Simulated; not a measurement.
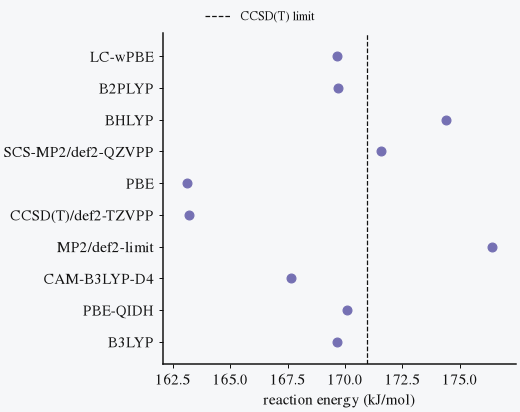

Electronic reaction energy of CH₄ClFSn ([CH3][SnH]([F])[Cl]) + C₂H₅BF₂ (CCB(F)F) → CH₅FSn ([CH3][SnH2][F]) + C₂H₄BClF₂ (CC(Cl)B(F)F) (SMILES in brackets) at several levels (functionals in def2-TZVPP unless a basis is named), isolated molecules at PBE0-D4 triple-zeta geometries, minima by their frequencies, no zero-point or thermal terms. The line is frozen-core CCSD(T) at the basis limit (MP2 extrapolated from triple and quadruple zeta, plus CCSD(T) less MP2 in a smaller set). B2PLYP and PBE-QIDH hold a correlation term that converges slowly with the basis, so part of the distance to the limit is basis error. No dispersion term is added to LC-wPBE, B2PLYP, BHLYP, PBE, PBE-QIDH and B3LYP. The distance of SCS-MP2/def2-QZVPP and CCSD(T)/def2-TZVPP to the limit includes basis error. Core potentials past Kr. The limit lies 7.8 kJ/mol from CCSD(T)/def2-TZVPP, so the line itself is uncertain by a part of that.

Q: Which level comes closest to the line (CCSD(T) limit), and which misses most?

A: Closest SCS-MP2/def2-QZVPP (171.6 kJ/mol), against 171.0 kJ/mol; farthest PBE (163.1 kJ/mol).

Q: Give the values.

A:
```
             level  kJ/mol  less CCSD(T) limit
           LC-wPBE   169.7                −1.3
            B2PLYP   169.7                −1.2
             BHLYP   174.4                 3.5
SCS-MP2/def2-QZVPP   171.6                 0.6
               PBE   163.1                −7.8
CCSD(T)/def2-TZVPP   163.2                −7.8
    MP2/def2-limit   176.4                 5.4
      CAM-B3LYP-D4   167.7                −3.3
          PBE-QIDH   170.1                −0.9
             B3LYP   169.7                −1.3
     CCSD(T) limit   171.0                 0.0
```

Caveats: outer-core shells are correlated without core-valence functions, which makes the correlated values less sure; spin-orbit coupling is left out, and with Sn it can shift these values; one conformer of each flexible molecule.
